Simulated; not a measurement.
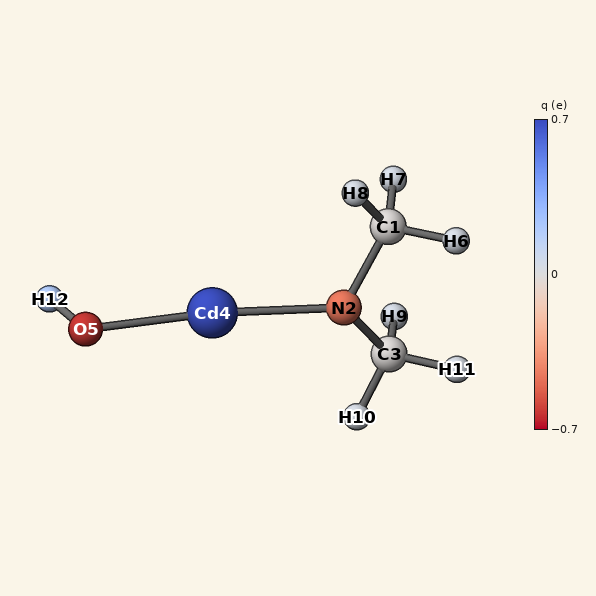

Atoms are coloured by their Mulliken charges. The geometry was computed by an optimisation with PBE0-D4/def2-TZVP. Properties computed with RKS r2SCAN-D4/def2-TZVPP, core potentials on Cd.

Give the Mulliken charges atom by atom.

```tsv
atom	value (e)
C1	−0.01
N2	−0.45
C3	−0.01
Cd4	0.68
O5	−0.62
H6	0.04
H7	0.04
H8	0.03
H9	0.04
H10	0.03
H11	0.04
H12	0.19
```

Mulliken values depend strongly on the basis set and can even reverse the polarity of a bond.

A run of the r2SCAN-D4/def2-TZVPP single point behind this (12 atoms in its input) needed 5.5 s of wall time on 4 threads of Arm Neoverse V2. The host was shared, and the program was a development build.
